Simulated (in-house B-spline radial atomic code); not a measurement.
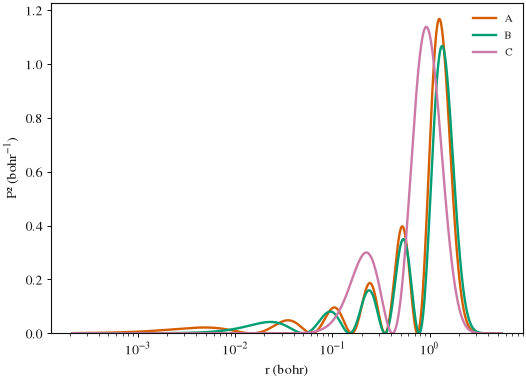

System: the plutonium ion Pu⁹⁺, configuration [Xe] 4f14 5d10 5f3 6s1 6p3 (open shells shared over both j by 2j + 1). All numbers are computed, not measured: Dirac-Hartree-Fock, average of configuration, Fermi nucleus, basis-set limit (an in-house B-spline radial code).

```
Z = 94
electrons = 85.0
configuration = 1s2 2s2 2p6 3s2 3p6 3d10 4s2 4p6 4d10 4f14 5s2 5p6 5d10 5f3 6s1 6p3
hamiltonian = dirac
method = hf
spin_polarised = False
nucleus = fermi
rms_radius = 5.8948
mass_number = 244
atomic_mass = 244.064204401
speed_of_light = 137.035999084
```

The plot shows the radial probability densities P² (large components) of 6s, 6p1/2 and 5f5/2.

### Which curve belongs to which orbital?

A is 6s; B is 6p1/2; C is 5f5/2. 5f5/2: outer maximum at 0.920 bohr, ⟨r⟩ = 1.07 bohr, 1 node, eigenvalue −131.3 eV; 6s: outer maximum at 1.25 bohr, ⟨r⟩ = 1.31 bohr, 5 nodes, eigenvalue −173.7 eV; 6p1/2: outer maximum at 1.34 bohr, ⟨r⟩ = 1.41 bohr, 4 nodes, eigenvalue −148.0 eV.

The run behind this took 1.7 s (wall time) on one thread (processor not recorded).
